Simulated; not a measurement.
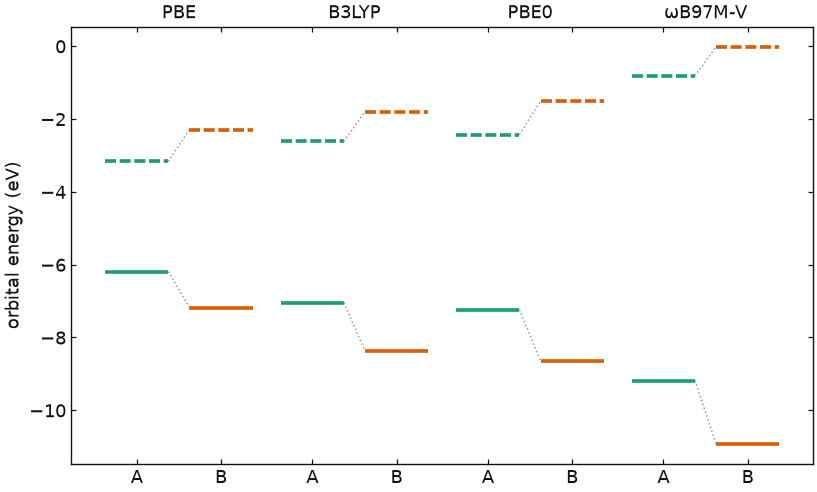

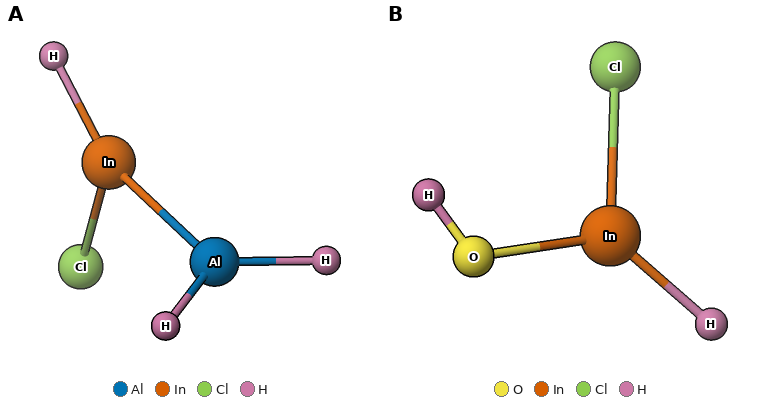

One change: A, InAlH₃Cl (SMILES [AlH2][InH][Cl]), becomes B, InH₂OCl (SMILES [OH][InH][Cl]). AlH₂ on In is replaced by OH. HOMO (solid) and LUMO (dashed) computed in def2-TZVPP at PBE0-D4/def2-TZVP geometries, both minima by their frequencies, gas phase.

Question: What does the change do to HOMO and LUMO?

Answer: PBE: the HOMO falls by 0.99 eV, the LUMO rises by 0.88 eV, and the separation goes from 3.02 to 4.89 eV. B3LYP: the HOMO falls by 1.33 eV, the LUMO rises by 0.81 eV, and the separation goes from 4.43 to 6.57 eV. PBE0: the HOMO falls by 1.41 eV, the LUMO rises by 0.92 eV, and the separation goes from 4.81 to 7.13 eV. ωB97M-V: the HOMO falls by 1.74 eV, the LUMO rises by 0.80 eV, and the separation goes from 8.37 to 10.91 eV.

Question: Do the functionals agree on the effect?

Answer: They agree on the direction for both levels; the HOMO shift lies between −1.74 and −0.99 eV and the LUMO shift between 0.80 and 0.92 eV, while the separations themselves differ by up to 6.0 eV between functionals.

Note: core potentials past krypton; spin-orbit coupling is left out, and with In it can shift these values.
